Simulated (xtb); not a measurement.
Ge$_{2}$NH$_{7}$S: energy and gradient calculation

- system: Ge$_{2}$NH$_{7}$S, SMILES [SH][GeH2][NH][GeH3]
- method: GFN-FF (xtb 6.7.1)

The geometry comes from this level: GFN2-xTB.

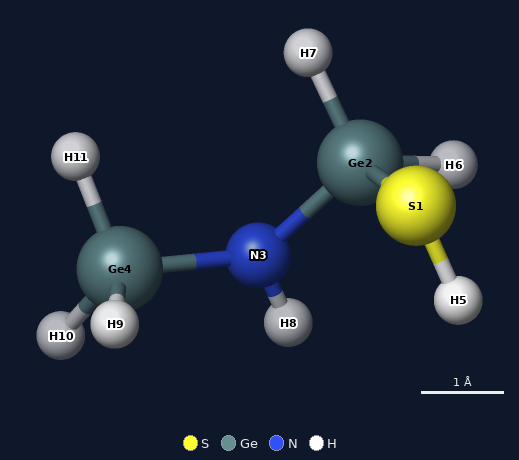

*The input geometry (ball-and-stick view, seen at a tilt; atoms are numbered from 1 in the order of the input). Sticks mark near contacts.*

Bond lengths as drawn: Ge–H 1.49 to 1.51 Å, Ge–N 1.82 Å, Ge–S 2.21 Å, H–N 1.01 Å and H–S 1.33 Å.

Input (input.xyz):
```
11

S     -0.87180000     2.12070000    -1.40723000
Ge    -0.06704000     1.35996000     0.50358000
N     -0.19053000    -0.44786000     0.68277000
Ge     0.74846000    -1.66563000    -0.29128000
H     -2.11206000     1.71896000    -1.15959000
H     -0.81823000     1.94218000     1.67755000
H      1.39025000     1.70671000     0.53173000
H     -1.07514000    -0.78308000     1.03565000
H      0.28143000    -1.74904000    -1.71691000
H      0.54277000    -2.97898000     0.39248000
H      2.17188000    -1.22393000    -0.24875000
```

Machine: 1 thread of Intel Xeon (Sapphire Rapids), 16 GiB of memory available, shared host.

Launch command:
```bash
xtb input.xyz -c 0 --gff --grad > run.log
```

Output:
```
* xtb version 6.7.1
   ID    Z sym.   atoms
    1   16 S      1
    2   32 Ge     2, 4
    3    7 N      3
    4    1 H      5-11

           -------------------------------------------------
          |                Calculation Setup                |
           -------------------------------------------------

          program call               : xtb input.xyz -c 0 --gff --grad
          coordinate file            : input.xyz
          omp threads                :                     1

          ==================== Thresholds ====================
          CN  :   150.00000
          rep :   500.00000
          disp:  2500.00000
          HB1 :   250.00000
          HB2 :   450.00000

          Pauling EN used:
          Z : 1  EN :  2.20
          Z : 7  EN :  3.04
          Z :16  EN :  2.58
          Z :32  EN :  2.01
          electric field strengths (au): 0.000

           -------------------------------------------------
          |           Force Field Initialization            |
           -------------------------------------------------

          distances ...
          ----------------------------------------
          generating topology and atomic info file ...
          pair mat ...
          computing topology distances matrix with Floyd-Warshall algo ...
          making topology EEQ charges ...
          #fragments for EEQ constrain: 1
          ----------------------------------------
          generating topology and atomic info file ...
          pair mat ...
          computing topology distances matrix with Floyd-Warshall algo ...
          making topology EEQ charges ...
          #fragments for EEQ constrain: 1
          rings ...
          # BATM   52
          # H in HB   7

  atom   neighbors  erfCN metchar sp-hybrid imet pi  qest     coordinates
    1  S       2    1.91   0.00         3    0    0  -0.190   -1.647463    4.007542   -2.659279
    2  Ge      4    3.54   0.04         3    0    0   0.214   -0.126687    2.569952    0.951628
    3  N       3    2.78   0.00         3    0    0  -0.310   -0.360050   -0.846333    1.290248
    4  Ge      4    3.54   0.04         3    0    0   0.185    1.414384   -3.147585   -0.550439
    5  H       1    0.98   0.00         0    0    0   0.067   -3.991215    3.248364   -2.191308
    6  H       1    0.96   0.01         0    0    0  -0.015   -1.546231    3.670188    3.170110
    7  H       1    0.96   0.01         0    0    0  -0.015    2.627192    3.225214    1.004824
    8  H       1    0.98   0.00         0    0    0   0.115   -2.031720   -1.479807    1.957095
    9  H       1    0.96   0.01         0    0    0  -0.017    0.531826   -3.305207   -3.244490
   10  H       1    0.96   0.01         0    0    0  -0.017    1.025687   -5.629456    0.741680
   11  H       1    0.97   0.01         0    0    0  -0.017    4.104258   -2.312892   -0.470069

          #atoms :   11
          #bonds :   10
          #angl  :   16
          #tors  :   17
          #nmol  :   1
          #optfrag :   1
           -------------------------------------------------
          |                   G F N - F F                   |
          |          A general generic force-field          |
          |                  Version 1.0.3                  |
           -------------------------------------------------
          Number of HB bonds (bound hydrogen)     30
          Number of HB bonds (unbound hydrogen)   12
          Number of XB bonds                      0

 E+G (total)                   0 d,  0 h,  0 min,  0.000 sec
 distance/D3 list               ...        0 min,  0.000 sec (  0.823%)
 non bonded repulsion           ...        0 min,  0.000 sec ( 12.423%)
 dCN                            ...        0 min,  0.000 sec (  6.873%)
 EEQ energy and q               ...        0 min,  0.000 sec (  7.011%)
 D3                             ...        0 min,  0.000 sec ( 10.494%)
 EEQ gradient                   ...        0 min,  0.000 sec (  4.380%)
 bonds                          ...        0 min,  0.000 sec (  7.325%)
 bend and torsion               ...        0 min,  0.000 sec ( 11.500%)
 bonded ATM                     ...        0 min,  0.000 sec (  5.559%)
 HB/XB (incl list setup)        ...        0 min,  0.000 sec ( 27.878%)

         :::::::::::::::::::::::::::::::::::::::::::::::::::::
         ::                     SUMMARY                     ::
         :::::::::::::::::::::::::::::::::::::::::::::::::::::
         :: total energy              -0.917973231906 Eh    ::
         :: gradient norm              0.040039441969 Eh/a0 ::
         ::.................................................::
         :: bond energy               -0.973487763035 Eh    ::
         :: angle energy               0.046475316104 Eh    ::
         :: torsion energy             0.007574074021 Eh    ::
         :: repulsion energy           0.046328383539 Eh    ::
         :: electrostat energy        -0.038718781795 Eh    ::
         :: dispersion energy         -0.005849276831 Eh    ::
         :: HB energy                 -0.000000014671 Eh    ::
         :: XB energy                  0.000000000000 Eh    ::
         :: bonded atm energy         -0.000295169237 Eh    ::
         :: external energy            0.000000000000 Eh    ::
         :: add. restraining           0.000000000000 Eh    ::
         :: total charge              -0.000000000000 e     ::
         :::::::::::::::::::::::::::::::::::::::::::::::::::::

           -------------------------------------------------
          |                Property Printout                |
           -------------------------------------------------

molecular dipole:
                 x           y           z       tot (Debye)
 q only:        0.042      -0.482       0.308       1.458

           -------------------------------------------------
          | TOTAL ENERGY               -0.917973231906 Eh   |
          | GRADIENT NORM               0.040039441969 Eh/α |
           -------------------------------------------------
########################################################################
[WARNING] Runtime exception occurred
-1- gfnff_setup: Could not read topology file.
########################################################################

------------------------------------------------------------------------
------------------------------------------------------------------------
 total:
 *  cpu-time:     0 d,  0 h,  0 min,  0.002 sec
 * ratio c/w:     0.999 speedup
 SCF:
 *  cpu-time:     0 d,  0 h,  0 min,  0.000 sec
 * ratio c/w:     0.996 speedup
```

Standard error:
```
normal termination of xtb
```

Summary:

```tsv
quantity	value
outcome	converged
total energy	−0.917973 hartree
dispersion energy	−0.005849 hartree
largest force	1.035 eV/Å
dipole moment	1.46 D
peak memory	0.072 GiB
```
